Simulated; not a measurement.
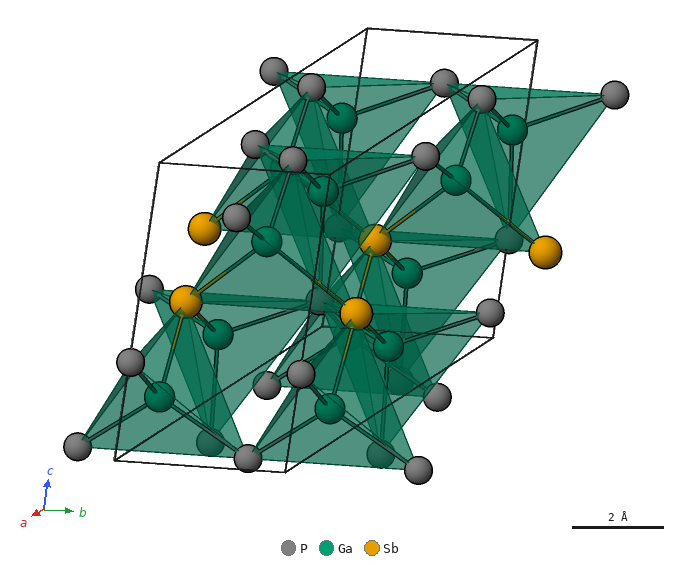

The crystal in a polyhedral representation, seen slightly off an axis. The wireframe shows the conventional unit cell. Some atoms of the next cells are drawn as well.

Ga4SbP3, space group Cm (No. 8), a = 14.762 Å, b = 3.963 Å, c = 6.862 Å, α = 90.00°, β = 117.60°, γ = 90.00°. The structure comes from a structure type filled with these elements by a generator (whether the compound takes this form wasn't checked). Earlier steps of the study, as a rule a relaxation of our own, may have changed the cell and positions, so they can lie some per cent off the listed ones. A calculation with the program used it as input.

This one geometry was computed with an electronic-structure code (DFT, plane waves, PAW) at five levels of theory: r2SCAN, PBE with spin-orbit coupling, PBE, PBE0 and HSE06. It was relaxed beforehand with r2SCAN.

Q: Which level gives the highest pressure at this volume, and what does that say about its equilibrium volume?

A: Highest: PBE with spin-orbit coupling (2.2 GPa) and PBE (2.3 GPa), which points to the largest equilibrium volume. Lowest, with the smallest volume: r2SCAN (0.0 GPa) and PBE0 (0.3 GPa). Levels within 0.5 GPa of each other can't be told apart.

Q: How does the band gap change with the level of theory?

A: PBE with spin-orbit coupling: a gap of 0.11 eV, direct; PBE: a gap of 0.18 eV, direct; r2SCAN: a gap of 0.54 eV, direct; HSE06: a gap of 0.92 eV, direct; PBE0: a gap of 1.56 eV, direct.

Q: Collect the results in a table.

A:
| level | cutoff (eV) | k-mesh of the run's cell | gap (eV) | pressure (GPa) |
| --- | --- | --- | --- | --- |
| r2SCAN | 500 | 6×6×4 | 0.54 | 0.0 |
| PBE with spin-orbit coupling | 420 | 6×6×4 | 0.11 | 2.2 |
| PBE | 420 | 6×6×4 | 0.18 | 2.3 |
| PBE0 | 420 | 4×4×4 | 1.56 | 0.3 |
| HSE06 | 420 | 4×4×4 | 0.92 | 0.5 |

Gaps are taken on the k-mesh, the band path or extra points of each run.

Run times: 5 timed runs behind this (inputs of 8 atoms) needed 20 s to 4.7 min of wall time each (median 1.7 min), on 4 threads of Arm Neoverse V2. Among them: PBE band structure, 20 s; r2SCAN single point, 24 s; HSE06 single point, 4.6 min; PBE0 single point, 4.7 min. Launch command: `dft run input.yaml --threads 4 --pin off --max-ram 6451MiB --backend cpu --events-out ev --progress --plain --runs-dir out`. This isn't a like-for-like benchmark. The hosts were shared with other jobs. The program was a development build.
